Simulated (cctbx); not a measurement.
# Bonding in the diffraction of TiPd₃

TiPd₃ in the cubic space group Pm3̄m, with a = 3.925 Å. Static structure factors of the conventional cell, from a PBE density from GPAW (a 450 eV cutoff and 6 × 6 × 6 k-points), are set against those of free spherical atoms at the same places. The geometry is the one relaxed with PBE.

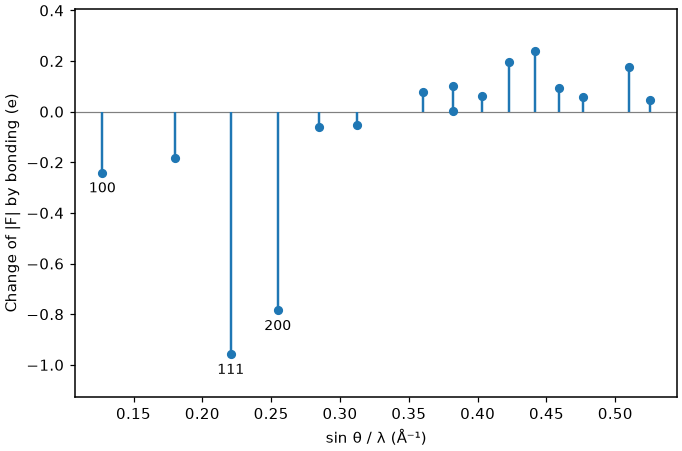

Among the reflections shown the largest change is on 111: |F| goes from 123.28 to 122.32 e, a change of −0.8 %. Past 0.36 Å⁻¹ no reflection shown changes by more than 0.24 e. The outer electrons, which bonding moves, are spread out in space, so they scatter to low angles; the compact cores rule the rest.

| reflection | d (Å) | free atoms (e) | crystal (e) | change (e) |
| --- | --- | --- | --- | --- |
| 100 | 3.925 | 23.17 | 22.93 | −0.241 |
| 110 | 2.775 | 21.81 | 21.63 | −0.183 |
| 111 | 2.266 | 123.28 | 122.32 | −0.958 |
| 200 | 1.962 | 116.34 | 115.56 | −0.785 |
| 210 | 1.755 | 18.75 | 18.69 | −0.062 |
| 211 | 1.602 | 18.05 | 17.99 | −0.053 |
| 220 | 1.388 | 97.69 | 97.76 | 0.076 |
| 221 | 1.308 | 16.49 | 16.49 | 0.001 |

The structure is taken as given: this run doesn't tell whether it is the form that the compound takes at room conditions.

Unless a measurement is named, the values are calculated.

Measured cost of this study's runs, whether or not they are used above (TiPd3), on shared hosts:

| program | run | level | atoms | k-mesh | cutoff | hardware | wall time |
| --- | --- | --- | --- | --- | --- | --- | --- |
| GPAW | SCF and density | PBE | 4 | 6×6×6 | 450 eV | 4 MPI ranks of Arm Neoverse N1 | 19 s |
| cctbx | structure factors | – | – | – | – | 1 thread of Arm Neoverse N1 | 0.4 s |

Each time is that of one step. Some steps read the files of earlier runs, which need not all be listed here.
